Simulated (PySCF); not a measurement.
# C₅H₇Cl: a tour of settings, part 2 of 2

PySCF 2.14.0. Atoms count from 0.

**5. Excited states and response: PBE0/def2-SVPD**

The job: settings as JSON, then the geometry in Å.

```
{"job": {"kind": "uv", "xc": "PBE0", "basis": "def2-SVPD", "nstates": 1, "ntriplets": 2, "tda": true, "scf": {"conv": 1e-08}}, "charge": 0, "multiplicity": 1}
C      1.813655    -0.234142    -0.633752
C      1.235315     0.241879     0.457272
C     -0.217230     0.264066     0.719313
C     -1.129873    -0.817499     0.187762
C     -1.181975     0.546628    -0.402963
Cl    -2.580062     1.560462    -0.085024
H      1.252592    -0.662629    -1.447292
H      2.882034    -0.215104    -0.757445
H      1.845169     0.661925     1.245805
H     -0.488222     0.674443     1.683466
H     -1.950770    -1.132398     0.812989
H     -0.694173    -1.609001    -0.402880
H     -0.790849     0.721857    -1.394977
```

Level: TDA PBE0/def2-SVPD, vertical, gas phase, core orbitals frozen in the response.

The program printed:

```text
final grid: 105392 points
cycle   1  E = -654.2032237072  dE =  7.773e-01  |g| = 3.187e-01  |ddm| = 6.018e+00
cycle   2  E = -654.2030596735  dE =  1.640e-04  |g| = 3.366e-01  |ddm| = 1.411e+00
cycle   3  E = -654.2321912755  dE = -2.913e-02  |g| = 4.643e-02  |ddm| = 7.731e-01
cycle   4  E = -654.2326237184  dE = -4.324e-04  |g| = 2.443e-02  |ddm| = 1.557e-01
cycle   5  E = -654.2327704406  dE = -1.467e-04  |g| = 6.567e-03  |ddm| = 6.501e-02
cycle   6  E = -654.2327813340  dE = -1.089e-05  |g| = 1.704e-03  |ddm| = 1.727e-02
cycle   7  E = -654.2327819962  dE = -6.622e-07  |g| = 6.330e-04  |ddm| = 4.582e-03
cycle   8  E = -654.2327820999  dE = -1.036e-07  |g| = 1.127e-04  |ddm| = 1.343e-03
cycle   9  E = -654.2327821031  dE = -3.211e-09  |g| = 3.009e-05  |ddm| = 2.717e-04
converged SCF energy = -654.2327821031

Static polarisability (au): isotropic 72.306, principal 61.124 63.745 92.050

Singlet excitations
state   eV       nm        f      main configurations
  1   6.4761    191.4   0.17307   H->L 0.42, H->L+1 0.37, H-1->L 0.12

Triplet excitations (Tamm-Dancoff, eV): 4.1061 6.0227
```

It took 14 s on 1 thread of Intel Xeon Platinum 8375C at 2.90GHz, shared host; peak memory 0.69 GiB.

Key values: HOMO -7.24 eV, LUMO -0.22 eV; lowest singlet 6.48 eV.

**6. Spin-spin couplings: OLYP/pcSseg-1**

Same as in step 5 but for these lines:

```diff
@@ -1,2 +1,2 @@
-{"job": {"kind": "uv", "xc": "PBE0", "basis": "def2-SVPD", "nstates": 1, "ntriplets": 2, "tda": true, "scf": {"conv": 1e-08}}, "charge": 0, "multiplicity": 1}
+{"job": {"kind": "j", "xc": "OLYP", "basis": "pcSseg-1", "scf": {"level_shift": 0.3}}, "charge": 0, "multiplicity": 1}
 C      1.813655    -0.234142    -0.633752
```

With the program's defaults for keys left out, this is: OLYP/pcSseg-1 indirect spin-spin coupling, non-relativistic, gas phase.

The program printed:

```text
final grid: 105392 points
cycle   1  E = -654.7371982616  dE =  6.093e-01  |g| = 3.769e-01  |ddm| = 3.205e+00
cycle   2  E = -654.7612176983  dE = -2.402e-02  |g| = 3.113e-01  |ddm| = 6.770e-01
cycle   3  E = -654.7808559147  dE = -1.964e-02  |g| = 7.691e-02  |ddm| = 1.980e-01
cycle   4  E = -654.7824286738  dE = -1.573e-03  |g| = 2.113e-02  |ddm| = 8.389e-02
cycle   5  E = -654.7825575063  dE = -1.288e-04  |g| = 3.487e-03  |ddm| = 2.926e-02
cycle   6  E = -654.7825623366  dE = -4.830e-06  |g| = 1.469e-03  |ddm| = 8.500e-03
cycle   7  E = -654.7825632710  dE = -9.344e-07  |g| = 6.099e-04  |ddm| = 3.523e-03
cycle   8  E = -654.7825634638  dE = -1.928e-07  |g| = 2.011e-04  |ddm| = 1.487e-03
cycle   9  E = -654.7825635036  dE = -3.983e-08  |g| = 1.042e-04  |ddm| = 6.911e-04
cycle  10  E = -654.7825635152  dE = -1.154e-08  |g| = 5.215e-05  |ddm| = 3.412e-04
cycle  11  E = -654.7825635185  dE = -3.318e-09  |g| = 2.930e-05  |ddm| = 1.718e-04
cycle  12  E = -654.7825635195  dE = -1.065e-09  |g| = 1.652e-05  |ddm| = 9.057e-05
cycle  13  E = -654.7825635199  dE = -3.338e-10  |g| = 1.095e-05  |ddm| = 4.887e-05
level shift removed, Fock matrix diagonalised once more
converged SCF energy = -654.7825635199

Indirect spin-spin couplings (Hz)
  i      j    bonds     total        FC       PSO       DSO        SD
  0 C    1 C    1     89.752    98.343    -8.751     0.160         -
  0 C    2 C    2     -2.294    -1.984    -0.283    -0.026         -
  0 C    3 C    3      3.606     3.571     0.036    -0.001         -
  0 C    4 C    3      4.883     4.784     0.080     0.019         -
  0 C    6 H    1    151.310   149.837     0.784     0.689         -
  0 C    7 H    1    159.274   157.881     0.788     0.605         -
  0 C    8 H    2     -2.727    -1.040    -1.159    -0.528         -
  0 C    9 H    3      5.282     5.449     0.341    -0.508         -
  0 C   11 H    4     -0.296    -0.273    -0.232     0.209         -
  0 C   12 H    4     -0.236    -0.255    -0.224     0.243         -
  1 C    2 C    1     61.578    63.068    -1.752     0.262         -
  1 C    3 C    2     -2.958    -2.737    -0.216    -0.005         -
  1 C    4 C    2     -3.536    -3.357    -0.204     0.024         -
  1 C    6 H    2     -3.442    -1.561    -1.403    -0.477         -
  1 C    7 H    2     -2.184    -0.428    -1.241    -0.515         -
  1 C    8 H    1    151.976   150.626     0.496     0.853         -
  1 C    9 H    2     -2.785    -2.430    -0.221    -0.134         -
  1 C   10 H    3      2.813     2.907     0.281    -0.375         -
  1 C   11 H    3      4.421     4.575    -0.199     0.046         -
  1 C   12 H    3      3.048     3.152    -0.204     0.100         -
  2 C    3 C    1     19.845    20.190    -0.580     0.235         -
  2 C    4 C    1     20.982    21.926    -1.225     0.280         -
  2 C    6 H    3      5.855     5.874    -0.044     0.025         -
  2 C    7 H    3      9.902    10.077     0.261    -0.436         -
  2 C    8 H    2      4.602     4.888    -0.167    -0.119         -
  2 C    9 H    1    163.155   161.346     0.664     1.145         -
  2 C   10 H    2     -1.786    -1.910     0.317    -0.192         -
  2 C   11 H    2     -2.196    -2.413     0.424    -0.206         -
  2 C   12 H    2     -0.742    -0.827     0.241    -0.156         -
  3 C    4 C    1     20.405    21.800    -1.646     0.251         -
  3 C    6 H    4     -0.969    -1.020    -0.170     0.221         -
  3 C    7 H    4     -1.147    -1.131     0.291    -0.307         -
  3 C    8 H    3      2.100     2.194     0.305    -0.399         -
  3 C    9 H    2     -2.112    -2.216     0.308    -0.204         -
  3 C   10 H    1    166.071   164.419     0.729     0.923         -
  3 C   11 H    1    162.689   161.009     0.753     0.927         -
  3 C   12 H    2     -0.268    -0.225     0.208    -0.251         -
  4 C    6 H    4     -1.540    -1.686    -0.150     0.296         -
  4 C    7 H    4     -1.984    -2.028     0.296    -0.252         -
  4 C    8 H    3      2.440     2.468     0.292    -0.321         -
  4 C    9 H    2     -3.870    -3.917     0.140    -0.094         -
  4 C   10 H    2     -3.836    -3.810     0.150    -0.176         -
  4 C   11 H    2     -0.389    -0.450     0.223    -0.162         -
  4 C   12 H    1    188.955   188.065    -0.351     1.240         -
  6 H    7 H    2     -2.531    -2.506     3.366    -3.390         -
  6 H    8 H    3     13.738    14.650     2.360    -3.272         -
  6 H    9 H    4     -0.646    -0.380     1.570    -1.836         -
  6 H   10 H    5     -0.250    -0.123     0.936    -1.062         -
  6 H   11 H    5      0.174    -0.240    -1.933     2.347         -
  6 H   12 H    5      0.298    -0.191    -1.817     2.307         -
  7 H    8 H    3      8.553     8.998     0.208    -0.653         -
  7 H    9 H    4      0.231     0.490     1.434    -1.693         -
  7 H   10 H    5     -0.352    -0.150     1.235    -1.437         -
  8 H    9 H    3      5.494     5.376    -0.187     0.305         -
  8 H   11 H    4     -0.352    -0.093     1.239    -1.498         -
  8 H   12 H    4     -0.244    -0.064     1.142    -1.322         -
  9 H   10 H    3      8.228     8.054     0.090     0.083         -
  9 H   11 H    3      4.928     5.159     2.385    -2.616         -
  9 H   12 H    3      2.017     2.274     2.283    -2.540         -
 10 H   11 H    2     -8.014    -8.044     2.793    -2.763         -
 10 H   12 H    3      3.057     3.339     2.332    -2.615         -
 11 H   12 H    3      5.370     5.223     0.214    -0.066         -
```

It took 18 s on 1 thread of Intel Xeon Platinum 8375C at 2.90GHz, shared host.

The basis is not made for couplings: without tight functions at the nuclei these values are rough.

A choice of the couplings up to four bonds, sorted by the number of bonds; isotopes 13C, 1H:

```tsv
pair	bonds	J (Hz)	Fermi contact (Hz)	dihedral (°)
C4–H12	1	189.0	188.1	–
C3–H10	1	166.1	164.4	–
C2–H9	1	163.2	161.3	–
C3–H11	1	162.7	161.0	–
C0–H7	1	159.3	157.9	–
C1–H8	1	152.0	150.6	–
C0–H6	1	151.3	149.8	–
C0–C1	1	89.8	98.3	–
C1–C2	1	61.6	63.1	–
H10–H11	2	-8.0	-8.0	–
C2–H8	2	4.6	4.9	–
C4–H9	2	-3.9	-3.9	–
C4–H10	2	-3.8	-3.8	–
C1–C4	2	-3.5	-3.4	–
C1–H6	2	-3.4	-1.6	–
C1–C3	2	-3.0	-2.7	–
C1–H9	2	-2.8	-2.4	–
C0–H8	2	-2.7	-1.0	–
H6–H8	3	13.7	14.7	180
C2–H7	3	9.9	10.1	180
H7–H8	3	8.6	9.0	0
H9–H10	3	8.2	8.1	-3
C2–H6	3	5.9	5.9	0
H8–H9	3	5.5	5.4	-2
H11–H12	3	5.4	5.2	0
C0–H9	3	5.3	5.4	179
H9–H11	3	4.9	5.2	-146
C4–H7	4	-2.0	-2.0	–
C4–H6	4	-1.5	-1.7	–
C3–H7	4	-1.1	-1.1	–
```

The spin-dipole term was not solved, so all couplings lack that part.

The response was solved for the nuclei of C, H alone, so couplings that need other nuclei can be missing.

Quadrupole couplings from the field gradients of the same density:

```tsv
atom	isotope	eQq/h (MHz)	η
Cl5	35Cl	-76.0	0.02
```

Shifts (PBE0/pcSseg-1, unscaled) and these couplings together give the proton spectrum at 400 MHz below. Couplings to quadrupolar nuclei are left out.

1H NMR δ 6.91 (ddd, J = 13.7, 8.6, 5.5 Hz, 1H), 5.18 (dd, J = 8.6, 2.5 Hz, 1H), 4.76 (dd, J = 13.7, 2.5 Hz, 1H), 2.89 (ddd, J = 5.4, 3.1, 2.0 Hz, 1H), 1.49 (dtd, J = 8.2, 5.2, 2.0 Hz, 1H), 1.28 (td, J = 8.1, 3.1 Hz, 1H), 1.05 (dt, J = 8.0, 5.1 Hz, 1H).

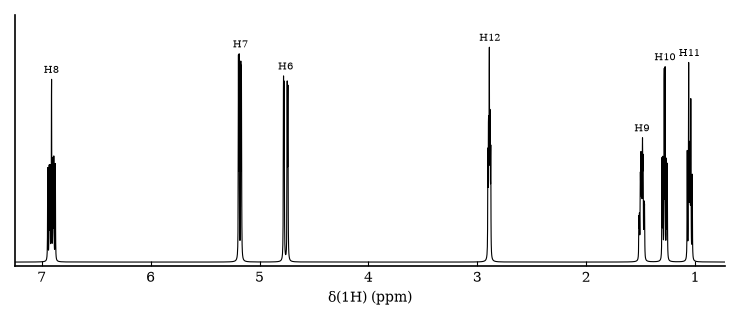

Simulated proton spectrum at 400 MHz, by exact diagonalisation of each spin system; lines 1.2 Hz wide, exchangeable protons uncoupled.

**7. Outcome**

What follows sums up all 2 parts.

| quantity | value |
| --- | --- |
| 13C shifts against TMS (PBE0/pcSseg-1) | 148.2, 115.6, 45.9, 26.4, 25.6 ppm |
| 1H shifts against TMS (PBE0/pcSseg-1) | 6.91, 5.18, 4.76, 2.89, 1.49, 1.28, 1.05 ppm |
| 35Cl shifts against HCl (PBE0/pcSseg-1) | 149 ppm |
| lowest singlet (PBE0/def2-SVPD) | 6.35 eV (195 nm), f = 0.256 |
| lowest triplet | 4.11 eV |
| largest coupling of the table (OLYP/pcSseg-1) | 1J(C,H) C4–H12, 189.0 Hz |
| property runs in this session | 5, of which 0 failed and 1 gave unsound results |

What this shows: Single values in the summary come from the first sound run of each kind (PBE0/pcSseg-1; PBE0/def2-SVPD; OLYP/pcSseg-1), which need not be the best level. The most deshielded carbon is C1 (alkene CH), at 148.2 ppm: an sp2 carbon of a C=C bond. The most deshielded hydrogen is H8 (hydrogen on an alkene CH), at 6.91 ppm: olefinic region. At PBE0/pcSseg-1: The widest tensor belongs to Cl5: span 484 ppm, with a paramagnetic part of -345 ppm. The lowest singlet, at 6.35 eV, is HOMO→LUMO 0.80 and is bright. The lowest triplet lies 2.24 eV below the lowest singlet (triplets in Tamm-Dancoff, singlets in full TDDFT). In the run at OLYP/pcSseg-1, the largest coupling of the table is C4–H12, 189.0 Hz, of which the Fermi-contact term gives 188.1 Hz. Couplings across rotatable bonds belong to this one conformer; where others are populated, the observed values are averages. Couplings from bases without tight functions are rough.
